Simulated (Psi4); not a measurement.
## Energy and gradient calculation, with input and output: GaHSF2

GaHSF2, computed with HF/cc-pVTZ, RHF (Psi4 1.11).

The geometry comes from this level: PBE0-D4/def2-TZVP.

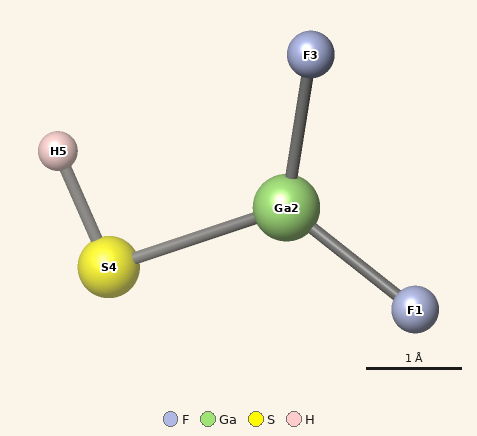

**Figure 1.** The structure as given in the input (ball-and-stick view, seen at a tilt; atoms are numbered from 1 in the order of the input). Sticks mark near contacts. Bond lengths as drawn: F–Ga 1.74 Å, Ga–S 2.16 Å and H–S 1.35 Å.

Input file (calc.py):
```python
import psi4

psi4.set_memory('1600 MB')
psi4.set_num_threads(1)
psi4.set_output_file('output.dat', False)

m = psi4.geometry("""
0 1
F     -0.326400    -1.486100     1.658600
Ga     0.142700    -0.389000     0.397700
F      1.855700    -0.271200     0.121400
S     -1.298500     0.749200    -0.745600
H     -0.323600     1.323500    -1.473600
units angstrom
symmetry c1
""")

options = {'basis': 'cc-pVTZ', 'scf_type': 'df', 'diis': False, 'scf_initial_accelerator': 'none', 'maxiter': 80}
psi4.set_options(options)

result, w = psi4.gradient('hf', molecule=m, return_wfn=True)
print('gradient / Eh bohr^-1')
print(result.np.round(6))
print(f'energy = {w.energy():.10f} Eh')
for k, v in sorted(psi4.core.scalar_variables().items()):
    print(f'{k:45s} {v:18.10f}')
```

Run as:
```bash
python calc.py
```

The program's output:
```
Psi4 1.11 release

gradient() will perform analytic gradient computation.

   => Loading Basis Set <=

    Name: CC-PVTZ
    Role: ORBITAL
    Keyword: BASIS

         ---------------------------------------------------------
                                   SCF
                              RHF Reference
                        1 Threads,   1525 MiB Core
         ---------------------------------------------------------

  ==> Geometry <==

    Molecular point group: c1
    Full point group: C1

    Geometry (in Angstrom), charge = 0, multiplicity = 1:

       Center              X                  Y                   Z               Mass
    ------------   -----------------  -----------------  -----------------  -----------------
         F           -0.305300062323    -1.236564318341     1.401954061179    18.998403162730
         GA           0.163799937677    -0.139464318341     0.141054061179    68.925573500000
         F            1.876799937677    -0.021664318341    -0.135245938821    18.998403162730
         S           -1.277400062323     0.998735681659    -1.002245938821    31.972071174400
         H           -0.302500062323     1.573035681659    -1.730245938821     1.007825032230

  Running in c1 symmetry.

  Rotational constants: A =      0.20203  B =      0.09453  C =      0.06440 [cm^-1]
  Rotational constants: A =   6056.78970  B =   2833.79536  C =   1930.54842 [MHz]
  Nuclear repulsion =  365.687830020278000

  Charge       = 0
  Multiplicity = 1
  Electrons    = 66
  Nalpha       = 33
  Nbeta        = 33

  ==> Algorithm <==

  SCF Algorithm Type is DF.
  DIIS disabled.
  MOM disabled.
  Fractional occupation disabled.
  Guess Type is SAD.
  Energy threshold   = 1.00e-08
  Density threshold  = 1.00e-08
  Integral threshold = 1.00e-12

  ==> Primary Basis <==

  Basis Set: CC-PVTZ
    Blend: CC-PVTZ
    Number of shells: 53
    Number of basis functions: 151
    Number of Cartesian functions: 173
    Spherical Harmonics?: true
    Max angular momentum: 3

   => Loading Basis Set <=

    Name: (CC-PVTZ AUX)
    Role: JKFIT
    Keyword: DF_BASIS_SCF

  ==> Integral Setup <==

  DFHelper Memory: AOs need 0.091 GiB; user supplied 1.118 GiB.
  SCF_SUBTYPE=INCORE selected. In-core MEM_DF algorithm will be used.
  Using in-core AOs.

  ==> MemDFJK: Density-Fitted J/K Matrices <==

    J tasked:                   Yes
    K tasked:                   Yes
    wK tasked:                   No
    Memory [MiB]:              1144
    Algorithm:                 Core
    Schwarz Cutoff:           1E-12
    Mask sparsity (%):       3.3507
    Fitting Condition:        1E-10

   => Auxiliary Basis Set <=

  Basis Set: (CC-PVTZ AUX)
    Blend: CC-PVTZ-JKFIT
    Number of shells: 148
    Number of basis functions: 516
    Number of Cartesian functions: 641
    Spherical Harmonics?: true
    Max angular momentum: 4

  Minimum eigenvalue in the overlap matrix is 2.2678172182E-03.
  Reciprocal condition number of the overlap matrix is 4.7109471498E-04.
    Using symmetric orthogonalization.

  ==> Pre-Iterations <==

  SCF Guess: Superposition of Atomic Densities via on-the-fly atomic UHF (no occupation information).

   -------------------------
    Irrep   Nso     Nmo
   -------------------------
     A        151     151
   -------------------------
    Total     151     151
   -------------------------

  ==> Iterations <==

                           Total Energy        Delta E     RMS |[F,P]|

   @DF-RHF iter SAD: -2515.76401364346384   -2.51576e+03   0.00000e+00
   @DF-RHF iter   1: -2519.43927039409391   -3.67526e+00   1.25506e-02
   @DF-RHF iter   2: -2520.05373885410063   -6.14468e-01   9.64135e-03
   @DF-RHF iter   3: -2520.37446924834558   -3.20730e-01   4.86288e-03
   @DF-RHF iter   4: -2520.46034580168589   -8.58766e-02   2.92554e-03
   @DF-RHF iter   5: -2520.48995452615372   -2.96087e-02   1.64527e-03
   @DF-RHF iter   6: -2520.49900256330420   -9.04804e-03   1.00559e-03
   @DF-RHF iter   7: -2520.50219222482929   -3.18966e-03   6.30072e-04
   @DF-RHF iter   8: -2520.50339424271488   -1.20202e-03   4.17018e-04
   @DF-RHF iter   9: -2520.50389489176723   -5.00649e-04   2.83170e-04
   @DF-RHF iter  10: -2520.50412146544886   -2.26574e-04   1.97424e-04
   @DF-RHF iter  11: -2520.50422882224029   -1.07357e-04   1.39025e-04
   @DF-RHF iter  12: -2520.50428190385219   -5.30816e-05   9.88783e-05
   @DF-RHF iter  13: -2520.50430848209135   -2.65782e-05   7.05049e-05
   @DF-RHF iter  14: -2520.50432201480407   -1.35327e-05   5.04532e-05
   @DF-RHF iter  15: -2520.50432891696482   -6.90216e-06   3.61182e-05
   @DF-RHF iter  16: -2520.50433246001012   -3.54305e-06   2.58911e-05
   @DF-RHF iter  17: -2520.50433427764165   -1.81763e-06   1.85584e-05
   @DF-RHF iter  18: -2520.50433521256082   -9.34919e-07   1.33098e-05
   @DF-RHF iter  19: -2520.50433569309007   -4.80529e-07   9.54443e-06
   @DF-RHF iter  20: -2520.50433594034394   -2.47254e-07   6.84598e-06
   @DF-RHF iter  21: -2520.50433606750175   -1.27158e-07   4.91003e-06
   @DF-RHF iter  22: -2520.50433613293717   -6.54354e-08   3.52195e-06
   @DF-RHF iter  23: -2520.50433616659120   -3.36540e-08   2.52616e-06
   @DF-RHF iter  24: -2520.50433618392799   -1.73368e-08   1.81202e-06
   @DF-RHF iter  25: -2520.50433619282785   -8.89986e-09   1.29973e-06
   @DF-RHF iter  26: -2520.50433619742444   -4.59659e-09   9.32301e-07
   @DF-RHF iter  27: -2520.50433619978185   -2.35741e-09   6.68733e-07
   @DF-RHF iter  28: -2520.50433620100421   -1.22236e-09   4.79684e-07
   @DF-RHF iter  29: -2520.50433620161857   -6.14364e-10   3.44076e-07
   @DF-RHF iter  30: -2520.50433620193871   -3.20142e-10   2.46807e-07
   @DF-RHF iter  31: -2520.50433620210833   -1.69621e-10   1.77035e-07
   @DF-RHF iter  32: -2520.50433620218018   -7.18501e-11   1.26988e-07
   @DF-RHF iter  33: -2520.50433620224612   -6.59384e-11   9.10885e-08
   @DF-RHF iter  34: -2520.50433620225340   -7.27596e-12   6.53381e-08
   @DF-RHF iter  35: -2520.50433620225476   -1.36424e-12   4.68672e-08
   @DF-RHF iter  36: -2520.50433620228523   -3.04681e-11   3.36180e-08
   @DF-RHF iter  37: -2520.50433620228159    3.63798e-12   2.41143e-08
   @DF-RHF iter  38: -2520.50433620228341   -1.81899e-12   1.72973e-08
   @DF-RHF iter  39: -2520.50433620227795    5.45697e-12   1.24074e-08
   @DF-RHF iter  40: -2520.50433620227022    7.73070e-12   8.89990e-09
  Energy and wave function converged.

  ==> Post-Iterations <==

    Orbital Energies [Eh]
    ---------------------

    Doubly Occupied:

       1A   -378.870079     2A    -91.990192     3A    -48.218904
       4A    -42.548959     5A    -42.545016     6A    -42.544838
       7A    -26.263965     8A    -26.262717     9A     -8.993183
      10A     -6.674109    11A     -6.673524    12A     -6.672483
      13A     -6.459142    14A     -4.557205    15A     -4.550901
      16A     -4.550459    17A     -1.549598    18A     -1.545158
      19A     -1.269770    20A     -1.269303    21A     -1.268616
      22A     -1.263466    23A     -1.256278    24A     -0.990004
      25A     -0.697244    26A     -0.645322    27A     -0.634051
      28A     -0.630933    29A     -0.616013    30A     -0.610077
      31A     -0.572604    32A     -0.483100    33A     -0.421107

    Virtual:

      34A      0.055029    35A      0.071707    36A      0.118438
      37A      0.146842    38A      0.171732    39A      0.209858
      40A      0.265561    41A      0.299460    42A      0.311378
      43A      0.313539    44A      0.354475    45A      0.361752
      46A      0.386691    47A      0.429573    48A      0.440214
      49A      0.523977    50A      0.527055    51A      0.550613
      52A      0.588806    53A      0.634554    54A      0.666429
      55A      0.699304    56A      0.819780    57A      0.888761
      58A      0.924575    59A      0.943989    60A      0.987858
      61A      1.053361    62A      1.069294    63A      1.072052
      64A      1.102205    65A      1.112566    66A      1.121638
      67A      1.126338    68A      1.162102    69A      1.177121
      70A      1.185474    71A      1.187428    72A      1.231916
      73A      1.267922    74A      1.329314    75A      1.339780
      76A      1.400431    77A      1.435054    78A      1.486500
      79A      1.785493    80A      1.806378    81A      1.830418
      82A      1.878820    83A      1.904048    84A      1.921769
      85A      1.963261    86A      1.974781    87A      2.077443
      88A      2.121777    89A      2.125205    90A      2.156359
      91A      2.175136    92A      2.258089    93A      2.276348
      94A      2.310896    95A      2.352171    96A      2.379134
      97A      2.418747    98A      2.475483    99A      2.510063
     100A      2.569854   101A      2.620369   102A      2.672033
     103A      2.681355   104A      2.751267   105A      2.777570
     106A      2.884411   107A      3.096802   108A      3.138358
     109A      3.228517   110A      3.238676   111A      3.553442
     112A      3.586770   113A      3.933698   114A      4.056937
     115A      4.226386   116A      4.260858   117A      4.321973
     118A      4.619656   119A      5.211564   120A      5.224233
     121A      5.281528   122A      5.335104   123A      5.451895
     124A      5.477091   125A      5.811360   126A      7.409864
     127A      7.417662   128A      7.419419   129A      7.423035
     130A      7.424304   131A      7.428777   132A      7.429242
     133A      7.433595   134A      7.437808   135A      7.442628
     136A      7.443433   137A      7.445552   138A      7.472521
     139A      7.474087   140A      8.908488   141A      8.930997
     142A      8.949072   143A      8.959234   144A      9.119067
     145A      9.123127   146A      9.163173   147A      9.234241
     148A      9.247826   149A      9.359124   150A     11.770146
     151A     11.811797

    Final Occupation by Irrep:
              A
    DOCC [    33 ]
    NA   [    33 ]
    NB   [    33 ]

  @DF-RHF Final Energy: -2520.50433620227022

   => Energetics <=

    Nuclear Repulsion Energy =            365.6878300202779997
    One-Electron Energy =               -4244.1876944533205460
    Two-Electron Energy =                1357.9955282307721518
    Total Energy =                      -2520.5043362022706788

Computation Completed

Properties will be evaluated at   0.000000,   0.000000,   0.000000 [a0]

Properties computed using the SCF density matrix

 Multipole Moments:

 ------------------------------------------------------------------------------------
     Multipole            Electronic (a.u.)      Nuclear  (a.u.)        Total (a.u.)
 ------------------------------------------------------------------------------------

 L = 1.  Multiply by 2.5417464519 to convert [e a0] to [Debye]
 Dipole X            :          2.5591487           -2.8716356           -0.3124869
 Dipole Y            :         -3.0285116            3.6005991            0.5720875
 Dipole Z            :          3.1541510           -3.7664735           -0.6123226
 Magnitude           :                                                    0.8943551

 ------------------------------------------------------------------------------------

	total time  =          8 seconds =       0.13 minutes

         ------------------------------------------------------------
                                   SCF GRAD
         ------------------------------------------------------------

  ==> Geometry <==

    Molecular point group: c1
    Full point group: C1

    Geometry (in Angstrom), charge = 0, multiplicity = 1:

       Center              X                  Y                   Z               Mass
    ------------   -----------------  -----------------  -----------------  -----------------
         F           -0.305300062323    -1.236564318341     1.401954061179    18.998403162730
         GA           0.163799937677    -0.139464318341     0.141054061179    68.925573500000
         F            1.876799937677    -0.021664318341    -0.135245938821    18.998403162730
         S           -1.277400062323     0.998735681659    -1.002245938821    31.972071174400
         H           -0.302500062323     1.573035681659    -1.730245938821     1.007825032230

  Nuclear repulsion =  365.687830020278000

  ==> Basis Set <==

  Basis Set: CC-PVTZ
    Blend: CC-PVTZ
    Number of shells: 53
    Number of basis functions: 151
    Number of Cartesian functions: 173
    Spherical Harmonics?: true
    Max angular momentum: 3

  ==> DFJKGrad: Density-Fitted SCF Gradients <==

    Gradient:                    1
    J tasked:                  Yes
    K tasked:                  Yes
    wK tasked:                  No
    Integrals threads:           1
    Memory [MiB]:             1144
    Schwarz Cutoff:          1E-12
    Fitting Condition:       1E-10

   => Auxiliary Basis Set <=

  Basis Set: (CC-PVTZ AUX)
    Blend: CC-PVTZ-JKFIT
    Number of shells: 148
    Number of basis functions: 516
    Number of Cartesian functions: 641
    Spherical Harmonics?: true
    Max angular momentum: 4

  -Total Gradient:
     Atom            X                  Y                   Z
    ------   -----------------  -----------------  -----------------
       1       -0.003160707945    -0.006231316945     0.007202384817
       2       -0.009587479296     0.009037129815    -0.009286172813
       3        0.010414289652     0.000825549284    -0.001775060639
       4       -0.003977081814    -0.005071975696     0.006058918977
       5        0.006310979430     0.001440613540    -0.002200070369

	total time  =          4 seconds =       0.07 minutes
```

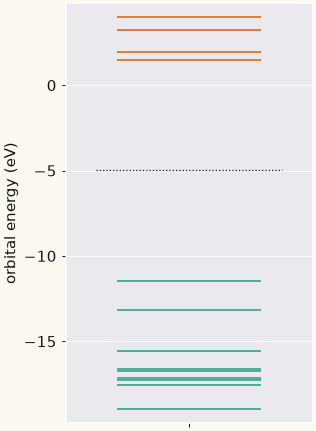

**Figure 2.** Orbital energies near the frontier; the dotted line parts filled from empty levels, and levels within 0.02 eV of each other stand side by side. Highest filled −11.46 eV, lowest empty 1.50 eV, 12.96 eV apart.

Key numbers:

```csv
quantity,value
outcome,converged
total energy,−2520.504336 hartree
basis functions,151
largest force,0.829 eV/Å
HOMO,−11.46 eV
LUMO,1.50 eV
dipole moment,2.27 D
hardware,"1 thread of AMD EPYC (Zen 3), 16 GiB of memory available, shared host"
wall time,14 s
peak memory,0.68 GiB
```
